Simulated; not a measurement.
# Au: one candidate structure

Aim: relax Au from this start, Ga type (C2/c, No. 15), and see where it ends.

Program: an electronic-structure code. Level of theory: DFT PBE, scalar-relativistic, plane waves, PAW. These are calculated values, not measurements.

### Step 1. The structure to begin with

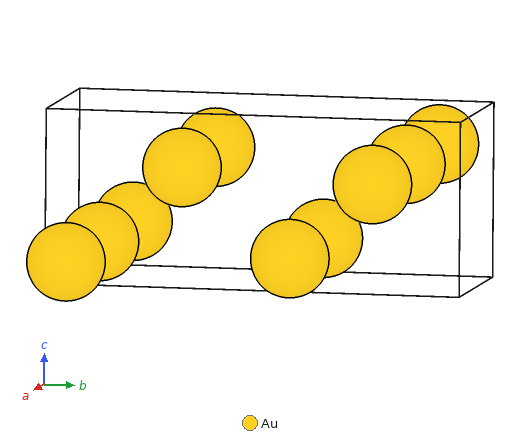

Start, viewed slightly off an axis; gold amber. 2×1×1 cells are drawn. The cell drawn here is the conventional one.

Structure file:

```
CELL_PARAMETERS angstrom
1.38582 -4.03471 0.00000
1.38582 4.03471 0.00000
-0.11769 0.00000 3.33672
ATOMIC_POSITIONS crystal
Au 0.86900 0.13100 0.25000
Au 0.13100 0.86900 0.75000
```

### Step 2. A first look at the start

Input file input.yaml:

```yaml
crystal:
  lattice:
    - [1.3858200215, -4.0347102796, 0.0]
    - [1.3858200215, 4.0347102796, 0.0]
    - [-0.1176894877, 0.0, 3.3367199308]
  atoms:
    - { symbol: Au, position: [0.869, 0.131, 0.25] }
    - { symbol: Au, position: [0.131, 0.869, 0.75] }
basis:
  ecutwfc: 420
kpoints:
  mp_grid: { grid: [6, 6, 6] }
hamiltonian:
  xc: pbe
scf:
  occupations: { method: gaussian, width: 0.1 }
  lower_state_search: "off"
output:
  forces: true
  stress: true
  eigenvalues: true
```

Output, cut to the lines that bear on the results:

```text
[...]
SCF converged after 6 iterations
Free energy (F): -26298.461080 eV
[...]
E sigma→0 (E₀):  -26298.459687 eV
Entropy (-TS):   -0.002785 eV (-1.392 meV/atom)
Fermi energy:    18.336730 eV
[...]
--- Forces (eV/Å), atoms counted from 1 ---
  atom   1  Au     0.00000000     0.55549026     0.00000000
  atom   2  Au    -0.00000000    -0.55549026     0.00000000
[...]
--- Stress (GPa, compression-positive) ---
        1.105143      -0.000000       0.057872
       -0.000000       8.032120       0.000000
        0.057872       0.000000       4.388731
  P = ⅓ Tr σ = 4.5087 GPa (45.087 kbar)
--- Band table (eV; the first three rows and the last of 68) ---
  k-point 0: bands = ["-87.0037", "-86.9846", "-38.5767", "-38.4804", "-38.3823", "-38.3672", "-38.3430", "-38.3366", "9.2648", "11.9031", "12.2589", "12.5809", "12.8588", "15.2893", "15.5082", "15.5706", "15.8565", "15.9389", "17.1716", "20.3524", "24.4790", "24.5367", "31.9895"]
[...]
```

It took 1.3 s on 1 thread of an x86-64 CPU, shared host; peak memory 0.5 GiB.

Read-out: pressure 4.5 GPa, largest force 0.56 eV/Å, gap on this mesh none (metal). Stress or forces are large, so a loose relaxation on a coarse mesh comes first.

### Step 3. A loose first relaxation

Changes to input.yaml since step 2:

```diff
@@ -21 +21,6 @@
   eigenvalues: true
+relax:
+  adjacent_minimum: "off"
+  f_tol: 0.04
+  max_steps: 70
+  cell: { stress_tol: 0.4 }
```

Output:

```text
Warning: RAYON_NUM_THREADS=1 ignored (pool sized by the plan → 1); use --threads N
Engine: dft, x86_64-unknown-linux-gnu
Pseudopotentials: kind: paw
Pseudopotential: Au, paw, valence charge 19, recommended cutoff 420 eV (normal), Au.paw
Functional definition: PBE
  parameter kappa = 0.804
  parameter beta = 0.06672455060314922
  exchange = pbe_x(kappa = kappa, mu = beta*pi^2/3)
  correlation = pbe_c(beta = beta)
Crystal: 2 atoms, lattice volume = 37.314 Å³
Basis set: ecut = 420 eV, 721 PW (Γ), exchange–correlation on 60×60×48 points (8 copies of the dense FFT grid, shifted against one another)
Bands: 23, of which v1, the nominal top of the filled ones, is band 19 counted from 1 (18 counted from 0)
Symmetry: 4 space group operations
Space group: C2/c (ITA 15), of the structure as read, at distance tolerance 3.3e-5 Å
k-points: 68 of 216
Non-local potential: Au, projectors of the file, l = 0: 3, l = 1: 2, l = 2: 2, l = 3: 1
PAW form: soft (Blöchl's): semilocal exchange-correlation on the pseudo side does not see the compensation charge
PAW one-centre angular grid: Au, 590 points (default); XC on 64 Gauss nodes
Initial density: superposition of atomic densities (neutral atoms: chi_scale 0, normalization atom), corrected by the library's trained network
Initial wavefunctions: pseudopotential atomic-orbital guess
Functional: x = pbe(κ = 0.804, μ = 0.2195149727645171), c = pbe(β = 0.06672455060314922)
SCF iter   1: F=—  HF=-26298.459304 eV  |F-HF|=—  |Δ(HF+E_count)|=         —  Δρ=2.88e-3  dr2=8.79e-4  ethr=1.77e-3  ⟨swp⟩=4.8  Hψ=5904  notcnv=0
preconditioner: auto → Kerker (q_TF=auto, 2.737 Å⁻¹)  [metal: Δε(μ)=0.074 eV  Ē_g=10.416 eV  σ=0.100 eV  W_gap=0.37  n_scr=12 (ndim 8)  ℏωp=28.5 eV  f_vac=0.000  D(μ)=0.56/eV (n_scr^D=2)]
SCF iter   2: F=—  HF=-26298.460864 eV  |F-HF|=—  |Δ(HF+E_count)|=   1.56e-3  Δρ=1.65e-3  dr2=3.02e-4  ethr=2.31e-6  ⟨swp⟩=2.3  Hψ=3229  notcnv=0
SCF iter   3: F=—  HF=-26298.461080 eV  |F-HF|=—  |Δ(HF+E_count)|=   2.16e-4  Δρ=1.31e-4  dr2=2.92e-6  ethr=7.96e-7  ⟨swp⟩=2.1  Hψ=2261  notcnv=0
SCF iter   4: F=—  HF=-26298.461079 eV  |F-HF|=—  |Δ(HF+E_count)|=   4.72e-7  Δρ=3.98e-5  dr2=2.79e-7  ethr=7.67e-9  ⟨swp⟩=2.1  Hψ=2420  notcnv=0
iter 5 did not close the SCF: its close was put off for the readings that it lacked (scf_convergence_deferred on its scf_iter line)
SCF iter   5: F=-26298.461080 eV  HF=-26298.461080 eV  |F-HF|=3.98e-9  |Δ(HF+E_count)|=   2.02e-7  Δρ=7.50e-6  dr2=1.59e-8  ethr=7.35e-10  ⟨swp⟩=2.2  Hψ=2274  notcnv=0
SCF iter   6: F=-26298.461080 eV  HF=-26298.461080 eV  |F-HF|=2.58e-10  |Δ(HF+E_count)|=   7.38e-9  Δρ=2.01e-6  dr2=1.23e-9  ethr=4.18e-11  ⟨swp⟩=2.4  Hψ=4970  notcnv=0
SCF 1 converged in 6 iterations: F = -26298.461080 eV  dr2 = 1.23e-9
relax step   1: F+E_penalty+E_count = -26298.46107956 eV  Δ(F+E_penalty+E_count) = +0.000e0 eV  max|allowed force component| = 5.555e-1 eV/Å  Δτ_max = 0.0000 Å  P = +4.509 GPa  Ω = 37.314 Å³  (6 SCF iters, dr2 threshold 1.00e-7 eV, accepted)
Crystal: 2 atoms, lattice volume = 40.043 Å³
Basis set: ecut = 420 eV, 787 PW (Γ), exchange–correlation on 60×60×48 points (8 copies of the dense FFT grid, shifted against one another)
Initial density: handed on by an earlier stage of this run
Initial wavefunctions: those handed on with the density
iter 1 solved again at ethr=2.99e-5 eV; its pass at ethr=3.10e-3 eV (dr2=1.14e-2 eV) is discarded
SCF iter   1: F=—  HF=-26298.479675 eV  |F-HF|=—  |Δ(HF+E_count)|=         —  Δρ=6.23e-3  dr2=1.14e-2  ethr=2.99e-5  ⟨swp⟩=2.1  Hψ=8549  notcnv=0
preconditioner: auto → none  [insulator: Δε(μ)=0.102 eV  Ē_g=9.874 eV  σ=0.100 eV  W_gap=0.50  n_scr=12 (ndim 8)  ℏωp=27.5 eV  f_vac=0.000  D(μ)=0.40/eV (n_scr^D=0)  ε∞_Penn≈8.8]
SCF iter   2: F=—  HF=-26298.477356 eV  |F-HF|=—  |Δ(HF+E_count)|=   2.32e-3  Δρ=2.63e-3  dr2=1.18e-3  ethr=2.99e-5  ⟨swp⟩=2.5  Hψ=2224  notcnv=0
SCF iter   3: F=—  HF=-26298.477333 eV  |F-HF|=—  |Δ(HF+E_count)|=   2.23e-5  Δρ=6.96e-4  dr2=1.30e-4  ethr=3.12e-6  ⟨swp⟩=2.1  Hψ=2363  notcnv=0
SCF iter   4: F=—  HF=-26298.477339 eV  |F-HF|=—  |Δ(HF+E_count)|=   5.77e-6  Δρ=1.89e-4  dr2=3.07e-5  ethr=3.41e-7  ⟨swp⟩=2.0  Hψ=2303  notcnv=0
SCF iter   5: F=—  HF=-26298.477332 eV  |F-HF|=—  |Δ(HF+E_count)|=   7.05e-6  Δρ=6.29e-5  dr2=3.77e-7  ethr=8.09e-8  ⟨swp⟩=2.0  Hψ=2298  notcnv=0
SCF iter   6: F=-26298.477332 eV  HF=-26298.477332 eV  |F-HF|=3.05e-9  |Δ(HF+E_count)|=   2.99e-7  Δρ=5.07e-6  dr2=2.76e-9  ethr=5.26e-10  ⟨swp⟩=5.0  Hψ=6370  notcnv=0
SCF 2 converged in 6 iterations: F = -26298.477332 eV  dr2 = 2.76e-9
relax step   2: F+E_penalty+E_count = -26298.47733242 eV  Δ(F+E_penalty+E_count) = -1.625e-2 eV  max|allowed force component| = 2.312e-1 eV/Å  Δτ_max = 0.0418 Å  P = -4.131 GPa  Ω = 40.043 Å³  energy of the carried Pulay correction = -9.252e-4 eV  (6 SCF iters, dr2 threshold 2.00e-7 eV, accepted)
Crystal: 2 atoms, lattice volume = 38.703 Å³
Basis set: ecut = 420 eV, 767 PW (Γ), exchange–correlation on 60×60×48 points (8 copies of the dense FFT grid, shifted against one another)
iter 1 solved again at ethr=8.72e-6 eV; its pass at ethr=3.10e-3 eV (dr2=3.31e-3 eV) is discarded
SCF iter   1: F=—  HF=-26298.508577 eV  |F-HF|=—  |Δ(HF+E_count)|=         —  Δρ=2.87e-3  dr2=2.99e-3  ethr=8.72e-6  ⟨swp⟩=1.1  Hψ=8683  notcnv=0
preconditioner: auto → Kerker (q_TF=auto, 2.720 Å⁻¹)  [metal: Δε(μ)=0.063 eV  Ē_g=10.092 eV  σ=0.100 eV  W_gap=0.33  n_scr=12 (ndim 8)  ℏωp=28.0 eV  f_vac=0.000  D(μ)=0.41/eV (n_scr^D=0)]
SCF iter   2: F=—  HF=-26298.507952 eV  |F-HF|=—  |Δ(HF+E_count)|=   6.26e-4  Δρ=1.50e-3  dr2=7.21e-4  ethr=7.86e-6  ⟨swp⟩=1.8  Hψ=2077  notcnv=0
SCF iter   3: F=—  HF=-26298.507804 eV  |F-HF|=—  |Δ(HF+E_count)|=   1.48e-4  Δρ=3.60e-4  dr2=4.03e-5  ethr=1.90e-6  ⟨swp⟩=2.5  Hψ=2211  notcnv=0
SCF iter   4: F=—  HF=-26298.507812 eV  |F-HF|=—  |Δ(HF+E_count)|=   7.60e-6  Δρ=8.71e-5  dr2=3.05e-6  ethr=1.06e-7  ⟨swp⟩=2.1  Hψ=2856  notcnv=0
SCF iter   5: F=—  HF=-26298.507813 eV  |F-HF|=—  |Δ(HF+E_count)|=   9.44e-7  Δρ=2.57e-5  dr2=2.92e-7  ethr=8.02e-9  ⟨swp⟩=2.2  Hψ=2237  notcnv=0
SCF iter   6: F=-26298.507813 eV  HF=-26298.507813 eV  |F-HF|=2.50e-9  |Δ(HF+E_count)|=   3.25e-8  Δρ=6.57e-6  dr2=1.65e-8  ethr=5.26e-10  ⟨swp⟩=4.1  Hψ=5256  notcnv=0
SCF 3 converged in 6 iterations: F = -26298.507813 eV  dr2 = 1.65e-8
relax step   3: F+E_penalty+E_count = -26298.50781255 eV  Δ(F+E_penalty+E_count) = -3.048e-2 eV  max|allowed force component| = 1.103e-1 eV/Å  Δτ_max = 0.0138 Å  P = -1.002 GPa  Ω = 38.703 Å³  energy of the carried Pulay correction = -4.794e-4 eV  (6 SCF iters, dr2 threshold 2.00e-7 eV, accepted)
Crystal: 2 atoms, lattice volume = 37.524 Å³
Basis set: ecut = 420 eV, 737 PW (Γ), exchange–correlation on 60×60×48 points (8 copies of the dense FFT grid, shifted against one another)
iter 1 solved again at ethr=1.08e-5 eV; its pass at ethr=3.10e-3 eV (dr2=4.10e-3 eV) is discarded
SCF iter   1: F=—  HF=-26298.524605 eV  |F-HF|=—  |Δ(HF+E_count)|=         —  Δρ=3.47e-3  dr2=3.41e-3  ethr=1.08e-5  ⟨swp⟩=2.1  Hψ=8730  notcnv=0
preconditioner: auto → Kerker (q_TF=auto, 2.734 Å⁻¹)  [metal: Δε(μ)=0.081 eV  Ē_g=10.293 eV  σ=0.100 eV  W_gap=0.43  n_scr=12 (ndim 8)  ℏωp=28.4 eV  f_vac=0.000  D(μ)=0.52/eV (n_scr^D=2)]
SCF iter   2: F=—  HF=-26298.524073 eV  |F-HF|=—  |Δ(HF+E_count)|=   5.32e-4  Δρ=1.96e-3  dr2=9.73e-4  ethr=8.98e-6  ⟨swp⟩=1.0  Hψ=1564  notcnv=0
SCF iter   3: F=—  HF=-26298.523934 eV  |F-HF|=—  |Δ(HF+E_count)|=   1.39e-4  Δρ=3.84e-4  dr2=5.21e-5  ethr=2.56e-6  ⟨swp⟩=2.3  Hψ=2338  notcnv=0
SCF iter   4: F=—  HF=-26298.523932 eV  |F-HF|=—  |Δ(HF+E_count)|=   2.12e-6  Δρ=1.22e-4  dr2=4.06e-6  ethr=1.37e-7  ⟨swp⟩=2.0  Hψ=2208  notcnv=0
SCF iter   5: F=—  HF=-26298.523934 eV  |F-HF|=—  |Δ(HF+E_count)|=   1.96e-6  Δρ=2.63e-5  dr2=3.03e-7  ethr=1.07e-8  ⟨swp⟩=2.4  Hψ=2575  notcnv=0
SCF iter   6: F=-26298.523934 eV  HF=-26298.523934 eV  |F-HF|=1.34e-9  |Δ(HF+E_count)|=   8.96e-8  Δρ=5.81e-6  dr2=1.20e-8  ethr=5.26e-10  ⟨swp⟩=4.4  Hψ=5492  notcnv=0
SCF 4 converged in 6 iterations: F = -26298.523934 eV  dr2 = 1.20e-8
relax step   4: F+E_penalty+E_count = -26298.52393366 eV  Δ(F+E_penalty+E_count) = -1.612e-2 eV  max|allowed force component| = 8.137e-2 eV/Å  Δτ_max = 0.0166 Å  P = +1.757 GPa  Ω = 37.524 Å³  energy of the carried Pulay correction = -7.355e-5 eV  (6 SCF iters, dr2 threshold 2.00e-7 eV, accepted)
Crystal: 2 atoms, lattice volume = 37.673 Å³
Basis set: ecut = 420 eV, 733 PW (Γ), exchange–correlation on 60×60×48 points (8 copies of the dense FFT grid, shifted against one another)
iter 1 solved again at ethr=4.22e-6 eV; its pass at ethr=3.10e-3 eV (dr2=1.60e-3 eV) is discarded
SCF iter   1: F=—  HF=-26298.538197 eV  |F-HF|=—  |Δ(HF+E_count)|=         —  Δρ=2.77e-3  dr2=1.07e-3  ethr=4.22e-6  ⟨swp⟩=2.9  Hψ=9360  notcnv=0
preconditioner: auto → none  [insulator: Δε(μ)=0.119 eV  Ē_g=10.240 eV  σ=0.100 eV  W_gap=0.60  n_scr=12 (ndim 8)  ℏωp=28.4 eV  f_vac=0.000  D(μ)=0.49/eV (n_scr^D=2)  ε∞_Penn≈8.7]
SCF iter   2: F=—  HF=-26298.538197 eV  |F-HF|=—  |Δ(HF+E_count)|=   5.55e-8  Δρ=1.30e-3  dr2=2.05e-4  ethr=2.82e-6  ⟨swp⟩=1.4  Hψ=1879  notcnv=0
SCF iter   3: F=—  HF=-26298.538268 eV  |F-HF|=—  |Δ(HF+E_count)|=   7.06e-5  Δρ=2.58e-4  dr2=5.35e-5  ethr=5.41e-7  ⟨swp⟩=2.0  Hψ=2300  notcnv=0
SCF iter   4: F=—  HF=-26298.538241 eV  |F-HF|=—  |Δ(HF+E_count)|=   2.66e-5  Δρ=1.03e-4  dr2=2.49e-6  ethr=1.41e-7  ⟨swp⟩=2.0  Hψ=2289  notcnv=0
iter 5 did not close the SCF: its close was put off for the readings that it lacked (scf_convergence_deferred on its scf_iter line)
SCF iter   5: F=-26298.538241 eV  HF=-26298.538241 eV  |F-HF|=1.14e-8  |Δ(HF+E_count)|=   2.01e-7  Δρ=1.22e-5  dr2=2.67e-8  ethr=6.55e-9  ⟨swp⟩=2.0  Hψ=2283  notcnv=0
SCF iter   6: F=-26298.538241 eV  HF=-26298.538241 eV  |F-HF|=1.89e-10  |Δ(HF+E_count)|=   1.58e-8  Δρ=1.43e-6  dr2=3.56e-10  ethr=7.02e-11  ⟨swp⟩=2.0  Hψ=4903  notcnv=0
SCF 5 converged in 6 iterations: F = -26298.538241 eV  dr2 = 3.56e-10
relax step   5: F+E_penalty+E_count = -26298.53824131 eV  Δ(F+E_penalty+E_count) = -1.431e-2 eV  max|allowed force component| = 1.801e-3 eV/Å  Δτ_max = 0.0017 Å  P = +0.080 GPa  Ω = 37.673 Å³  energy of the carried Pulay correction = -1.256e-4 eV  (6 SCF iters, dr2 threshold 2.00e-7 eV, accepted)
Basis set: ecut = 420 eV, 733 PW (Γ), exchange–correlation on 64×64×48 points (8 copies of the dense FFT grid, shifted against one another)
Initial wavefunctions: pseudopotential atomic-orbital guess (no wavefunctions were taken with the density)
iter 1 solved again at ethr=5.82e-8 eV; its pass at ethr=3.10e-3 eV (dr2=2.21e-5 eV) is discarded
SCF iter   1: F=—  HF=-26298.535608 eV  |F-HF|=—  |Δ(HF+E_count)|=         —  Δρ=1.48e-3  dr2=2.14e-5  ethr=5.82e-8  ⟨swp⟩=3.0  Hψ=10133  notcnv=0
preconditioner: auto → none  [insulator: Δε(μ)=0.125 eV  Ē_g=10.241 eV  σ=0.100 eV  W_gap=0.62  n_scr=12 (ndim 8)  ℏωp=28.4 eV  f_vac=0.000  D(μ)=0.49/eV (n_scr^D=2)  ε∞_Penn≈8.7]
SCF iter   2: F=—  HF=-26298.537977 eV  |F-HF|=—  |Δ(HF+E_count)|=   2.37e-3  Δρ=7.41e-4  dr2=5.27e-6  ethr=5.63e-8  ⟨swp⟩=2.0  Hψ=1898  notcnv=0
SCF iter   3: F=—  HF=-26298.538767 eV  |F-HF|=—  |Δ(HF+E_count)|=   7.90e-4  Δρ=5.06e-5  dr2=5.13e-7  ethr=1.39e-8  ⟨swp⟩=2.4  Hψ=2206  notcnv=0
SCF iter   4: F=—  HF=-26298.538770 eV  |F-HF|=—  |Δ(HF+E_count)|=   3.12e-6  Δρ=7.91e-6  dr2=4.04e-8  ethr=1.35e-9  ⟨swp⟩=2.0  Hψ=2288  notcnv=0
SCF iter   5: F=—  HF=-26298.538770 eV  |F-HF|=—  |Δ(HF+E_count)|=   8.67e-9  Δρ=2.90e-6  dr2=1.94e-9  ethr=1.06e-10  ⟨swp⟩=2.0  Hψ=2292  notcnv=0
SCF iter   6: F=-26298.538770 eV  HF=-26298.538770 eV  |F-HF|=2.11e-10  |Δ(HF+E_count)|=  9.06e-10  Δρ=7.78e-7  dr2=6.43e-11  ethr=3.37e-12  ⟨swp⟩=4.0  Hψ=5169  notcnv=0
SCF 6 converged in 6 iterations: F = -26298.538770 eV  dr2 = 6.43e-11
relax step   6: F+E_penalty+E_count = -26298.53877050 eV  Δ(F+E_penalty+E_count) = -5.292e-4 eV  max|allowed force component| = 1.989e-3 eV/Å  Δτ_max = 0.0000 Å  P = +0.109 GPa  Ω = 37.673 Å³  stress off target by 3.97e-1 GPa  SCF on the basis re-selected at this cell (its energy is not comparable with the rows above)  (6 SCF iters)
basis re-selected at this cell: Δ(F+E_penalty+E_count) = -5.292e-4 eV, ΔP = +0.028 GPa vs the last step (what re-selecting the basis moved, of the pressure what is left beyond the Pulay correction that the steps carried, after the strain that the cell walked since its last selection, with what the two solves' SCF thresholds leave and, on support functions, any second-order correction that the steps lacked; it is no measure of the basis error at this ecutwfc). The dense FFT grid was sized anew with the basis: this SCF ran on 32×32×24 points, the steps before it on 30×30×24, so part of this shift can come from that change (see relax.cell in the input reference). This SCF's stress stands 3.97e-1 GPa from its target on what of the cell is left free (relax.cell.stress_tol is 4.00e-1 GPa) and its largest allowed force component is 1.99e-3 eV/Å (relax.f_tol is 4.00e-2 eV/Å): within both
SCF converged after 6 iterations
Free energy (F): -26298.538770 eV
Harris-Foulkes:  -26298.538770 eV  (|F-HF|=2.11e-10)
Internal energy: -26298.536329 eV  (E = F + TS)
E sigma→0 (E₀):  -26298.537550 eV
Entropy (-TS):   -0.002442 eV (-1.221 meV/atom)
Fermi energy:    18.042489 eV
--- Per-component energies (eV) ---
  E_band       = -502.147142
  E_kinetic    = 1208.386069
  E_local      = -3789.610980  (includes V_loc(G=0)·N_el)
  E_nonlocal   = 148.188407
  E_hartree    = 1601.779625
  E_xc         = -455.314940
  E_vxc        = -549.475515  (∫ρ·V_xc dr)
  E_paw        = -19413.354840  (= ΣΔE_a)
  E_vpaw       = -723.197405  (= ΣTr[D̂ρ^β])
  E_aug_tail   = 0.002866  (compensation charges beyond the density's cutoff)
  E_ewald      = -5598.612536
  E_smearing   = -0.002442  (= −TS)
  E_closure    = 0.000000  (closes the sum)
  Σ components = -26298.538770   (vs F -26298.538770, Δ=0.00e0)
--- Forces (eV/Å), atoms counted from 1 ---
  atom   1  Au     0.00000000     0.00198878     0.00000000
  atom   2  Au     0.00000000    -0.00198878    -0.00000000
  max |Σ_I F_I| component: 0.00e0 eV/Å
--- Stress (GPa, compression-positive) ---
        0.059746      -0.000000       0.387135
       -0.000000       0.334610       0.000000
        0.387135       0.000000      -0.068130
  P = ⅓ Tr σ = 0.1087 GPa (1.087 kbar)
--- Band table (eV; the first three rows and the last of 68) ---
  k-point 0: bands = ["-87.1958", "-87.1832", "-38.7554", "-38.6194", "-38.5773", "-38.5596", "-38.5585", "-38.5399", "9.1043", "11.7027", "12.0552", "12.6501", "13.1456", "14.8295", "15.0069", "15.4143", "15.5686", "15.8404", "16.5800", "18.7471", "22.3187", "26.8443", "32.7182"]
  k-point 1: bands = ["-87.1945", "-87.1837", "-38.7412", "-38.6278", "-38.5756", "-38.5702", "-38.5618", "-38.5570", "9.6375", "11.9230", "12.2756", "12.7067", "13.1430", "14.8284", "14.9632", "14.9916", "15.5118", "15.8839", "15.9122", "20.4744", "21.7861", "24.9975", "31.9410"]
  k-point 2: bands = ["-87.1915", "-87.1853", "-38.7032", "-38.6407", "-38.6048", "-38.6013", "-38.5698", "-38.5609", "10.9609", "11.9581", "12.7907", "13.0454", "13.3117", "14.2124", "14.5117", "14.5548", "15.8259", "16.0427", "16.0878", "19.6358", "23.3388", "23.7376", "28.0146"]
  k-point 67: bands = ["-87.1880", "-87.1880", "-38.7227", "-38.7227", "-38.5671", "-38.5671", "-38.5617", "-38.5617", "11.3536", "11.3536", "12.6838", "12.6838", "14.9057", "14.9057", "15.4799", "15.4799", "15.9506", "15.9506", "17.2098", "17.2098", "20.2059", "20.2059", "32.0811"]
--- Relaxed structure (5 steps of the walk, 5 accepted, 1 SCFs on fresh bases) ---
  F+E_penalty+E_count = -26298.53877050 eV   max|allowed force component| = 1.989e-3 eV/Å   (the final SCF, on the basis selected at the relaxed cell)
  cell:  # Å, volume = 37.6731 Å³
    - [1.3885067884298345, -4.4210579763681155, 0.008635953458649615]
    - [1.3885067884298345, 4.4210579763681155, 0.008635953458649615]
    - [-0.0971243685927236, -1.1785866421259886e-32, 3.0679004239877505]
  atoms:
    - { symbol: Au, position: [0.8673694407096698, 0.13263055929033024, 0.25] }
    - { symbol: Au, position: [0.1326305592903303, 0.8673694407096699, 0.7499999999999999] }
```

It took 9.1 s on 1 thread of an x86-64 CPU, shared host; peak memory 0.53 GiB.

The steps of the relaxation:

```
step  energy from step 1 (eV/cell)  largest force component (eV/Å)  pressure (GPa)  volume (Å³)
   1                        0.0000                          0.5555            4.51        37.31
   2                       -0.0163                          0.2312           -4.13        40.04
   3                       -0.0467                          0.1103           -1.00        38.70
   4                       -0.0629                          0.0814            1.76        37.52
   5                       -0.0772                          0.0018            0.08        37.67
   6                       -0.0777                          0.0020            0.11        37.67
```

Step 1 is the start. Step 6 repeats the geometry before it on a plane-wave basis chosen anew for that cell, so its energy need not be comparable with the rows above.

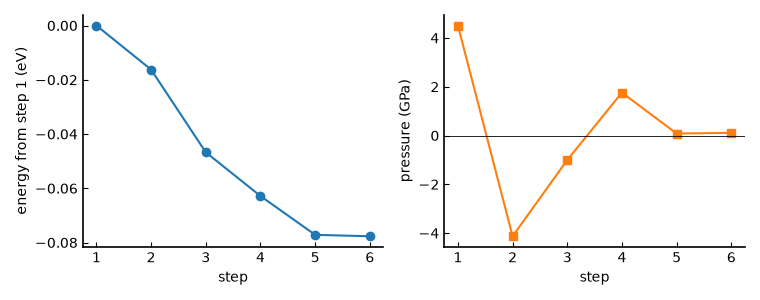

Energy and pressure along the relaxation.

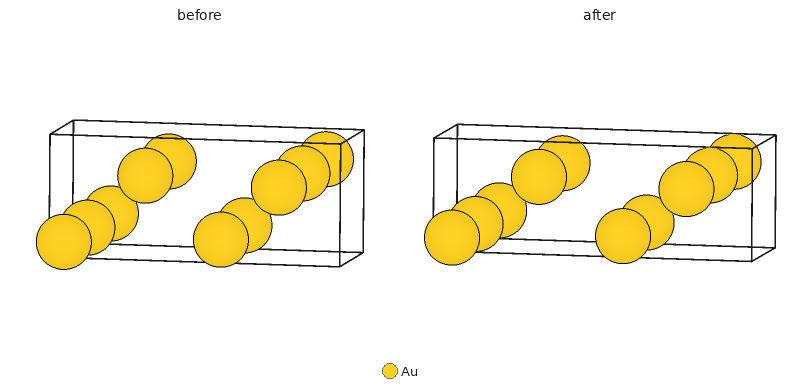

The structure before (left) and after (right) the relaxation, drawn at the same scale.

Lengths and angles in the start's conventional setting:

|  | before | after | change |
| --- | --- | --- | --- |
| a (Å) | 2.772 | 2.777 | +0.2 % |
| b (Å) | 8.069 | 8.842 | +9.6 % |
| c (Å) | 3.339 | 3.069 | -8.1 % |
| β (°) | 92.02 | 91.46 | -0.6 % |
| volume (Å³/atom) | 18.66 | 18.84 | +1.0 % |
| shortest distance (Å) | 2.694 | 2.777 | +3.1 % |
| space group (0.01 Å) | C2/c | C2/c | same |

The run keeps the 4 symmetry operations of the start, so it could not have lowered the symmetry.

(Part 1 of 2 ends here.)
